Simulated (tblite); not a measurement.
Geometry relaxation of C$_{6}$H$_{12}$OSi$_{2}$ (part 1 of 2)

The run: geometry relaxation of C$_{6}$H$_{12}$OSi$_{2}$. Method and program: GFN2-xTB geometry optimisation, gas phase (tblite 0.8.0).

It belongs to a series of runs on one base structure; here: H on C replaced by cPr.

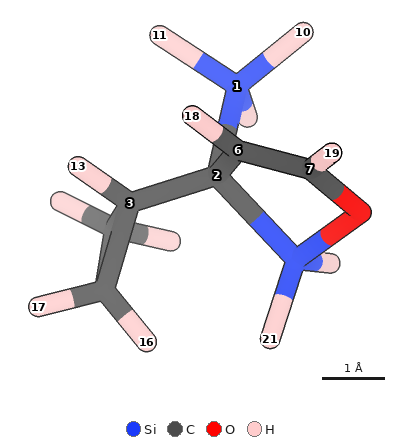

The structure as given in the input (stick view, seen at a tilt; atoms are numbered from 1 in the order of the input).

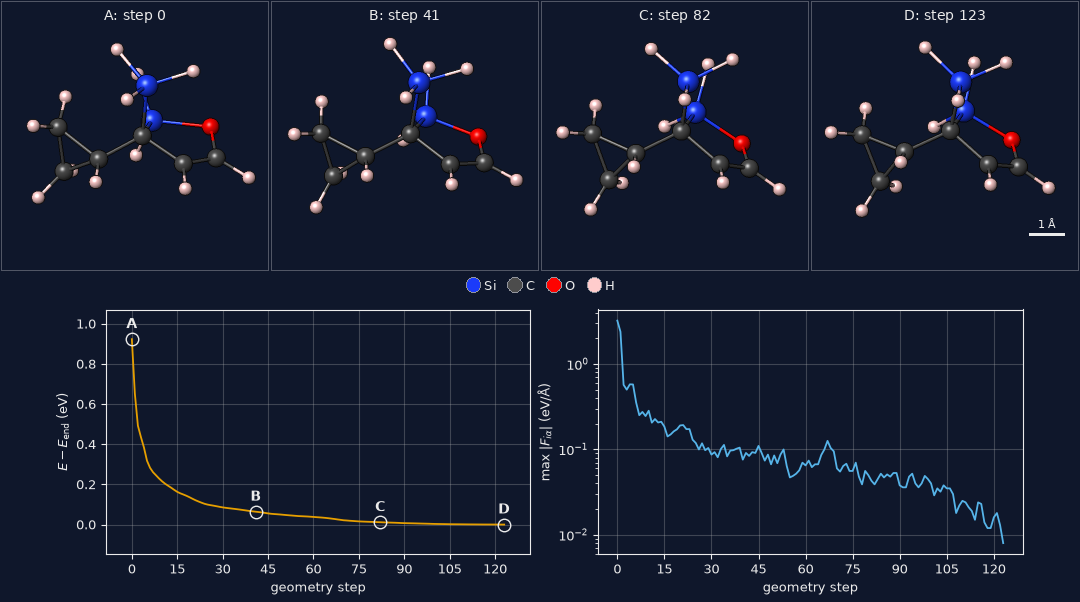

Frames of the relaxation (ball-and-stick view, seen at a tilt) above the curves, on which the letters mark them (steps are counted from 0).

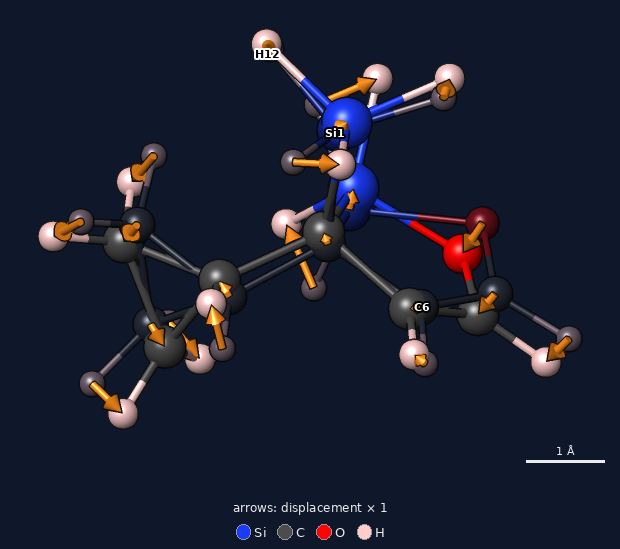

Start (faint) and end (solid) with the displacements as orange arrows, at true length (ball-and-stick view, seen at a tilt). The two geometries are laid on each other by the best rigid fit. The energy falls by 0.923 eV in 123 geometry steps. Largest force component: 3.2 eV/Å at the start, 0.008 eV/Å at the end. H21 moves most after the best rigid fit: 0.91 Å. Largest moves by element: H 0.91 Å, O 0.51 Å, C 0.45 Å, Si 0.29 Å. Among the contacts that change: O8–Si9 1.744 → 1.648 Å, Si1–C2 1.855 → 1.920 Å, C3–H13 1.138 → 1.087 Å, C2–Si9 1.878 → 1.923 Å. Among the angles that change: C2–C3–C4 111.3° → 121.2°, C7–O8–Si9 105.2° → 112.1°, H14–C4–H15 120.5° → 113.8°. (Atoms are counted from 1 in the order of the input.)

The input and output of the run follow.

The input:
```
{"job": {"kind": "relax", "xc": "GFN2-xTB", "basis": "xTB"}, "charge": 0, "multiplicity": 1}
Si     0.062100     1.637300    -1.087800
C      0.344000     0.242000     0.101500
C     -0.794100     0.178800     1.037800
C     -2.112200    -0.051400     0.294500
C     -1.597100    -1.055900     1.325200
C      1.657100     0.449000     0.724100
C      2.652400    -0.172600     0.211300
O      2.419000    -0.987000    -0.859400
Si     0.720800    -1.375500    -0.775600
H      1.277000     2.172200    -1.667800
H     -0.564200     2.736700    -0.299700
H     -0.943000     1.205800    -2.065200
H     -0.842300     0.918800     1.900900
H     -2.916000     0.621400     0.557100
H     -2.014200    -0.432500    -0.737600
H     -1.260300    -2.040800     1.024200
H     -2.211900    -1.062600     2.251100
H      1.768900     1.126800     1.603900
H      3.692600    -0.076800     0.619600
H      0.077100    -1.471800    -2.077100
H      0.575500    -2.544900     0.073400
```

The first line tells a small driver script what to run in tblite; the rest is the geometry in Å.

Command:
```bash
OMP_NUM_THREADS=1 python <driver script> task.json out
```

The program's output:
```
step      E/eV     max force
  0    -719.87661    3.813
  1    -720.14871    3.022
  2    -720.30748    0.657
  3    -720.36425    0.661
  4    -720.41622    0.796
  5    -720.48182    0.642
  6    -720.51694    0.450
  7    -720.53922    0.274
  8    -720.55487    0.328
  9    -720.57079    0.305
 10    -720.58472    0.330
 11    -720.59670    0.239
 12    -720.60683    0.237
 13    -720.61656    0.220
 14    -720.62720    0.250
 15    -720.63706    0.203
 16    -720.64426    0.176
 17    -720.65019    0.158
 18    -720.65638    0.171
 19    -720.66344    0.210
 20    -720.67120    0.217
 21    -720.67856    0.222
 22    -720.68490    0.215
 23    -720.69090    0.198
 24    -720.69639    0.150
 25    -720.70042    0.132
 26    -720.70330    0.116
 27    -720.70586    0.135
 28    -720.70870    0.113
 29    -720.71173    0.120
 30    -720.71436    0.093
 31    -720.71652    0.112
 32    -720.71846    0.095
 33    -720.72030    0.116
 34    -720.72209    0.117
 35    -720.72394    0.112
 36    -720.72592    0.126
 37    -720.72807    0.109
 38    -720.73029    0.109
 39    -720.73240    0.114
 40    -720.73432    0.096
 41    -720.73607    0.093
 42    -720.73776    0.090
 43    -720.73966    0.105
 44    -720.74192    0.122
 45    -720.74431    0.121
 46    -720.74623    0.095
 47    -720.74753    0.082
 48    -720.74860    0.090
 49    -720.74981    0.069
 50    -720.75118    0.086
 51    -720.75259    0.087
 52    -720.75387    0.105
 53    -720.75509    0.101
 54    -720.75637    0.075
 55    -720.75767    0.053
 56    -720.75830    0.065
 57    -720.75904    0.066
 58    -720.75979    0.074
 59    -720.76082    0.080
 60    -720.76195    0.078
 61    -720.76309    0.086
 62    -720.76418    0.070
 63    -720.76534    0.090
 64    -720.76674    0.102
 65    -720.76844    0.105
 66    -720.77041    0.139
 67    -720.77233    0.138
 68    -720.77450    0.128
 69    -720.77650    0.121
 70    -720.77862    0.074
 71    -720.77963    0.071
 72    -720.78096    0.073
 73    -720.78197    0.074
 74    -720.78311    0.076
 75    -720.78408    0.068
 76    -720.78479    0.073
 77    -720.78542    0.057
 78    -720.78599    0.048
 79    -720.78656    0.061
 80    -720.78706    0.057
 81    -720.78766    0.044
 82    -720.78822    0.049
 83    -720.78886    0.052
 84    -720.78947    0.055
 85    -720.78999    0.052
 86    -720.79041    0.055
 87    -720.79090    0.054
 88    -720.79152    0.054
 89    -720.79224    0.058
 90    -720.79283    0.046
 91    -720.79320    0.046
 92    -720.79348    0.039
 93    -720.79381    0.048
 94    -720.79423    0.052
 95    -720.79467    0.044
 96    -720.79505    0.045
 97    -720.79542    0.041
 98    -720.79582    0.050
 99    -720.79632    0.049
100    -720.79675    0.043
101    -720.79706    0.040
102    -720.79728    0.039
103    -720.79751    0.042
104    -720.79780    0.049
105    -720.79810    0.043
106    -720.79832    0.040
107    -720.79844    0.031
108    -720.79853    0.022
109    -720.79865    0.025
110    -720.79883    0.026
111    -720.79898    0.027
112    -720.79910    0.027
113    -720.79919    0.024
114    -720.79929    0.019
115    -720.79941    0.024
116    -720.79952    0.023
117    -720.79959    0.016
118    -720.79962    0.016
119    -720.79966    0.016
120    -720.79972    0.019
121    -720.79980    0.020
122    -720.79987    0.017
123    -720.79991    0.010
```

Trajectory as extended XYZ (Å, eV, eV/Å), 23 of the 124 frames kept, from step=0 to step=123:
```
21
Properties=species:S:1:pos:R:3:forces:R:3 step=0 energy=-719.87661
Si    0.0621    1.6373   -1.0878   -0.7420   1.4320  -0.4220
C     0.3440    0.2420    0.1015    0.2980  -0.8520   0.6210
C    -0.7941    0.1788    1.0378   -1.7880   0.4640   0.8550
C    -2.1122   -0.0514    0.2945    0.7920  -0.7810   0.5720
C    -1.5971   -1.0559    1.3252   -1.0030   0.4940   0.4390
C     1.6571    0.4490    0.7241   -1.2540   2.2860   2.7820
C     2.6524   -0.1726    0.2113    3.2270  -0.8080  -0.3530
O     2.4190   -0.9870   -0.8594   -1.3890  -0.8540   0.0650
Si    0.7208   -1.3755   -0.7756    1.6140   0.1620  -0.7740
H     1.2770    2.1722   -1.6678    0.1980  -0.0650  -0.1720
H    -0.5642    2.7367   -0.2997    0.1760  -0.2060  -0.1990
H    -0.9430    1.2058   -2.0652    0.1410   0.1150  -0.1570
H    -0.8423    0.9188    1.9009    0.2580  -0.6170  -1.3090
H    -2.9160    0.6214    0.5571   -0.1830  -0.4550  -0.2910
H    -2.0142   -0.4325   -0.7376   -0.3550   0.7080   0.7340
H    -1.2603   -2.0408    1.0242   -0.2620   0.3320  -0.0230
H    -2.2119   -1.0626    2.2511    0.8010  -0.0970  -0.5160
H     1.7689    1.1268    1.6039   -0.1180  -0.5530  -0.8460
H     3.6926   -0.0768    0.6196   -0.8720  -0.3500  -0.8780
H     0.0771   -1.4718   -2.0771    0.2930  -0.1050  -0.0950
H     0.5755   -2.5449    0.0734    0.1690  -0.2510  -0.0330
21
Properties=species:S:1:pos:R:3:forces:R:3 step=6 energy=-720.51694
Si    0.0385    1.6869   -1.0816    0.0810  -0.0620   0.0400
C     0.3575    0.2163    0.1477   -0.0970  -0.0150  -0.2230
C    -0.8509    0.1711    1.0360   -0.1100   0.2230   0.1600
C    -2.1519   -0.0787    0.3431   -0.0290   0.1580  -0.1180
C    -1.6574   -1.0508    1.3551    0.1330  -0.0010   0.1580
C     1.6705    0.4682    0.8105   -0.0360   0.1010   0.0010
C     2.6789   -0.1618    0.2293    0.2870  -0.1020   0.1810
O     2.4026   -1.0404   -0.7922    0.0060  -0.0410  -0.0600
Si    0.7939   -1.3789   -0.8076   -0.1590   0.1340   0.1660
H     1.2890    2.1560   -1.6940   -0.1290  -0.0890   0.0480
H    -0.5693    2.7707   -0.2970    0.0600  -0.0210  -0.0790
H    -0.9230    1.2355   -2.1060    0.1690   0.1460   0.0720
H    -0.8336    0.9325    1.8055   -0.0820   0.1260   0.0840
H    -2.9961    0.5498    0.5285   -0.3540   0.1060   0.2570
H    -2.0570   -0.3525   -0.6882   -0.1240  -0.2170  -0.2560
H    -1.2998   -2.0006    1.0144   -0.0520  -0.2300  -0.0430
H    -2.1701   -1.0840    2.3042    0.0610  -0.0070   0.0760
H     1.7799    1.1683    1.6283    0.0210  -0.1210  -0.1820
H     3.7210   -0.1359    0.4972    0.0730   0.1190  -0.0340
H     0.1549   -1.4885   -2.1048    0.2500  -0.0070  -0.1690
H     0.6134   -2.5662    0.0260    0.0320  -0.2000  -0.0800
21
Properties=species:S:1:pos:R:3:forces:R:3 step=11 energy=-720.59670
Si    0.0484    1.6875   -1.0657    0.0780  -0.0440  -0.0200
C     0.3448    0.2195    0.1526    0.0450  -0.0770  -0.0440
C    -0.8810    0.2025    1.0368    0.0600  -0.0930  -0.0400
C    -2.1914   -0.0665    0.3512    0.0080  -0.0880   0.1110
C    -1.6569   -1.0398    1.3651   -0.0600   0.0470  -0.0140
C     1.6783    0.4661    0.8020   -0.0790  -0.0020   0.0700
C     2.6968   -0.1836    0.2537   -0.0550   0.0480  -0.1620
O     2.4003   -1.0579   -0.7659    0.0890  -0.0810  -0.0260
Si    0.7860   -1.3787   -0.7952   -0.0160  -0.0840  -0.0120
H     1.2803    2.1327   -1.6960    0.1740   0.0250  -0.0170
H    -0.5549    2.7819   -0.3115    0.0080   0.0940   0.0650
H    -0.8832    1.2799   -2.1116   -0.0960  -0.0200  -0.0920
H    -0.8582    0.9746    1.8025   -0.1020  -0.0600  -0.0320
H    -3.0714    0.5228    0.5753    0.1200  -0.0650   0.0460
H    -2.1155   -0.3676   -0.6882   -0.1430   0.0200   0.1910
H    -1.3307   -2.0082    1.0142    0.0590   0.1520   0.0110
H    -2.1385   -1.0899    2.3327   -0.0080   0.0670  -0.0350
H     1.7891    1.1693    1.6078    0.0240   0.0630   0.0160
H     3.7566   -0.1193    0.4615   -0.2060   0.0680   0.0910
H     0.2609   -1.4919   -2.1471    0.1680   0.0410  -0.0300
H     0.6311   -2.6167   -0.0198   -0.0660  -0.0120  -0.0760
21
Properties=species:S:1:pos:R:3:forces:R:3 step=17 energy=-720.65019
Si    0.0748    1.6904   -1.0783   -0.0220   0.0060  -0.0200
C     0.3311    0.2032    0.1393   -0.0500   0.0340   0.0140
C    -0.8937    0.2036    1.0278   -0.0660  -0.0030  -0.0760
C    -2.2245   -0.0731    0.3863   -0.1030  -0.0980   0.0320
C    -1.6565   -1.0312    1.3910   -0.0680  -0.0410  -0.0480
C     1.6585    0.4585    0.7976   -0.0210   0.0280  -0.1190
C     2.6789   -0.1759    0.2356   -0.0330  -0.0110   0.1390
O     2.4123   -1.0930   -0.7465   -0.0360   0.0880   0.0950
Si    0.7939   -1.4035   -0.8030    0.0470   0.0110  -0.0850
H     1.3334    2.1161   -1.6912   -0.0030  -0.0380   0.0480
H    -0.5167    2.8006   -0.3144    0.1070  -0.0700  -0.0410
H    -0.8733    1.3140   -2.1319    0.0130  -0.0020   0.0170
H    -0.9057    0.9830    1.7837    0.1500   0.0340  -0.0370
H    -3.0988    0.5040    0.6548    0.1150   0.0390   0.0150
H    -2.2208   -0.3915   -0.6469    0.0000   0.0250   0.0540
H    -1.3199   -1.9838    1.0161    0.0120  -0.0140   0.1200
H    -2.1249   -1.0684    2.3640    0.0590  -0.0620   0.0090
H     1.7985    1.1844    1.5813   -0.1160   0.0080  -0.0350
H     3.7210   -0.0724    0.4778    0.1020  -0.0100   0.0170
H     0.4164   -1.4755   -2.2033   -0.0160   0.0160  -0.0500
H     0.6070   -2.6724   -0.0855   -0.0730   0.0620  -0.0500
21
Properties=species:S:1:pos:R:3:forces:R:3 step=22 energy=-720.68490
Si    0.0946    1.6812   -1.1031   -0.0170  -0.0210   0.0100
C     0.3044    0.1881    0.1057    0.0790  -0.0410  -0.0040
C    -0.9155    0.1925    1.0040    0.1230  -0.0130   0.0440
C    -2.2685   -0.1015    0.4218    0.1440   0.1560  -0.0320
C    -1.6653   -1.0405    1.4153    0.1510   0.0340   0.0530
C     1.6219    0.4761    0.7743    0.0350  -0.0300   0.0930
C     2.6647   -0.1676    0.2704    0.0040  -0.0070  -0.0520
O     2.4223   -1.0983   -0.7021    0.0000  -0.0900  -0.0210
Si    0.8098   -1.4058   -0.8430   -0.0130   0.0580  -0.0280
H     1.3805    2.0864   -1.6679   -0.0150  -0.0570  -0.0470
H    -0.4438    2.7981   -0.3238    0.0060   0.0390   0.0120
H    -0.8699    1.3338   -2.1473    0.0080   0.0090  -0.0390
H    -0.8804    0.9900    1.7418   -0.0090  -0.0130  -0.0200
H    -3.0928    0.5214    0.7271   -0.1220  -0.0330   0.0060
H    -2.3036   -0.4063   -0.6112   -0.0390  -0.0610  -0.0390
H    -1.2973   -1.9874    1.0616   -0.0800  -0.0960  -0.0050
H    -2.0981   -1.0767    2.4042    0.0520  -0.0020   0.0270
H     1.7450    1.2104    1.5505   -0.1730   0.0830   0.0150
H     3.7107   -0.0433    0.5050   -0.0820  -0.0030   0.0790
H     0.5233   -1.4529   -2.2692   -0.0260   0.0230   0.0120
H     0.5491   -2.6808   -0.1597   -0.0250   0.0670  -0.0640
21
Properties=species:S:1:pos:R:3:forces:R:3 step=28 energy=-720.70870
Si    0.1017    1.6778   -1.1188    0.0460  -0.0560   0.0160
C     0.3034    0.1816    0.0824   -0.0440  -0.0500  -0.0700
C    -0.9013    0.1847    0.9929   -0.0440   0.0000  -0.0050
C    -2.2681   -0.1013    0.4453   -0.0370  -0.0980   0.0420
C    -1.6404   -1.0422    1.4358   -0.0570   0.0180  -0.0260
C     1.5996    0.4777    0.7746   -0.0340   0.0790  -0.0180
C     2.6526   -0.1629    0.2922    0.0350  -0.0360   0.0500
O     2.4304   -1.1144   -0.6675    0.0300   0.0030   0.0040
Si    0.8217   -1.3943   -0.8797   -0.0570   0.0040   0.0170
H     1.4014    2.0421   -1.6739    0.0230  -0.0180  -0.0930
H    -0.3922    2.8033   -0.3303   -0.0490   0.0940   0.0340
H    -0.8616    1.3498   -2.1661   -0.0380   0.0050  -0.0480
H    -0.8560    0.9932    1.7179   -0.0020  -0.0320   0.0320
H    -3.0981    0.5112    0.7701    0.0350  -0.0380   0.0040
H    -2.3569   -0.4292   -0.5812    0.0790  -0.0070   0.0550
H    -1.3114   -2.0086    1.0853   -0.0180   0.0730  -0.0170
H    -2.0531   -1.0710    2.4364    0.0870   0.0490  -0.0430
H     1.6574    1.2432    1.5284    0.0550  -0.0080   0.0370
H     3.6892   -0.0319    0.5546    0.0000  -0.0310   0.0530
H     0.5760   -1.4245   -2.3145   -0.0060   0.0500   0.0110
H     0.4966   -2.6673   -0.2298   -0.0020  -0.0010  -0.0360
21
Properties=species:S:1:pos:R:3:forces:R:3 step=34 energy=-720.72209
Si    0.1085    1.6840   -1.1340   -0.0230   0.0390  -0.0530
C     0.2926    0.1820    0.0604    0.0230   0.1130   0.0170
C    -0.9032    0.1811    0.9820    0.0070   0.0240  -0.0060
C    -2.2798   -0.1152    0.4675    0.0090  -0.0100   0.0060
C    -1.6271   -1.0434    1.4479   -0.0090  -0.0180  -0.0110
C     1.5812    0.4926    0.7660    0.0090  -0.0580   0.0370
C     2.6400   -0.1701    0.3260   -0.0280   0.0130  -0.0110
O     2.4322   -1.1254   -0.6348   -0.0090  -0.0090   0.0380
Si    0.8257   -1.3864   -0.8988    0.0060   0.0190   0.0170
H     1.4116    1.9992   -1.7241   -0.0630   0.0040  -0.0060
H    -0.3699    2.8252   -0.3398    0.0460  -0.0560  -0.0780
H    -0.8615    1.3714   -2.1870   -0.0130   0.0240   0.0330
H    -0.8466    0.9799    1.7156   -0.0010   0.0330   0.0130
H    -3.1091    0.4910    0.8032    0.0270  -0.0140  -0.0610
H    -2.3604   -0.4576   -0.5539   -0.0420   0.0210   0.0240
H    -1.3217   -2.0101    1.0845    0.0510  -0.0180   0.0470
H    -1.9925   -1.0468    2.4641   -0.0100  -0.0610   0.0060
H     1.6276    1.2552    1.5248    0.0350  -0.0150  -0.0090
H     3.6706   -0.0434    0.6155   -0.0220  -0.0440   0.0270
H     0.6104   -1.3782   -2.3377    0.0040   0.0380  -0.0250
H     0.4627   -2.6679   -0.2931    0.0020  -0.0260  -0.0040
21
Properties=species:S:1:pos:R:3:forces:R:3 step=39 energy=-720.73240
Si    0.1081    1.6912   -1.1679   -0.0180  -0.0410   0.0330
C     0.2877    0.2068    0.0458   -0.0190  -0.1050   0.0410
C    -0.9040    0.1854    0.9749    0.0000   0.0090   0.0440
C    -2.2841   -0.1289    0.4854    0.0220  -0.0180  -0.0190
C    -1.6094   -1.0478    1.4584    0.0860   0.0080   0.0380
C     1.5681    0.4988    0.7730    0.0100   0.0210  -0.0270
C     2.6232   -0.1820    0.3571    0.0150  -0.0420   0.0520
O     2.4252   -1.1446   -0.5955   -0.0280  -0.0060  -0.0020
Si    0.8216   -1.3687   -0.9109    0.0010  -0.0070  -0.0310
H     1.4026    1.9691   -1.7835    0.0240   0.0240  -0.0300
H    -0.3351    2.8387   -0.3783    0.0010   0.0850   0.0020
H    -0.8839    1.3987   -2.2007   -0.0590  -0.0220  -0.0110
H    -0.8419    0.9772    1.7161   -0.0390   0.0610  -0.0140
H    -3.1160    0.4767    0.8113    0.0020  -0.0100   0.0400
H    -2.3760   -0.4796   -0.5303   -0.0140  -0.0170  -0.0600
H    -1.2985   -2.0182    1.1089    0.0480   0.0100  -0.0560
H    -1.9421   -1.0578    2.4861   -0.0630   0.0200  -0.0050
H     1.6249    1.2631    1.5288   -0.0180   0.0090  -0.0020
H     3.6422   -0.0783    0.6890    0.0420  -0.0380  -0.0040
H     0.6422   -1.3136   -2.3574    0.0090   0.0140   0.0250
H     0.4365   -2.6692   -0.3559   -0.0020   0.0460  -0.0160
21
Properties=species:S:1:pos:R:3:forces:R:3 step=45 energy=-720.74431
Si    0.0961    1.6921   -1.1918    0.0320  -0.0010   0.0240
C     0.2859    0.2189    0.0467   -0.0060   0.0510  -0.1100
C    -0.9030    0.1962    0.9806   -0.0080   0.0320  -0.0530
C    -2.2772   -0.1529    0.4953    0.0030  -0.0320   0.0210
C    -1.5743   -1.0500    1.4753   -0.0430   0.0370  -0.0490
C     1.5654    0.5050    0.7781   -0.0370  -0.0080   0.0640
C     2.6103   -0.2164    0.4091    0.0450   0.0150  -0.0520
O     2.4117   -1.1718   -0.5501    0.0480  -0.0520   0.0040
Si    0.8189   -1.3485   -0.9275   -0.0450   0.0160   0.0220
H     1.3788    1.9455   -1.8561   -0.0570  -0.0320   0.0320
H    -0.2921    2.8824   -0.4322   -0.0030   0.0150   0.0190
H    -0.9324    1.4147   -2.2010    0.0150  -0.0370   0.0800
H    -0.8615    1.0075    1.7036   -0.0120   0.0000  -0.0240
H    -3.1125    0.4427    0.8365    0.0150  -0.0560  -0.0050
H    -2.3859   -0.5083   -0.5207    0.0510   0.0140   0.0640
H    -1.2350   -2.0092    1.1143    0.0110   0.0620   0.0530
H    -1.9229   -1.0664    2.5001    0.0250  -0.0120  -0.0800
H     1.6154    1.2726    1.5306    0.0070   0.0160   0.0110
H     3.6261   -0.1450    0.7631   -0.0210  -0.0050  -0.0010
H     0.6751   -1.2347   -2.3734    0.0160  -0.0130  -0.0090
H     0.4040   -2.6573   -0.4263   -0.0350  -0.0110  -0.0100
```

The GFN2-xTB geometry optimisation behind this (21 atoms in its input) needed 2.1 s (wall time) on one thread of Arm Neoverse N1, with a peak memory of 0.18 GiB. The host was shared, so the time is rough.
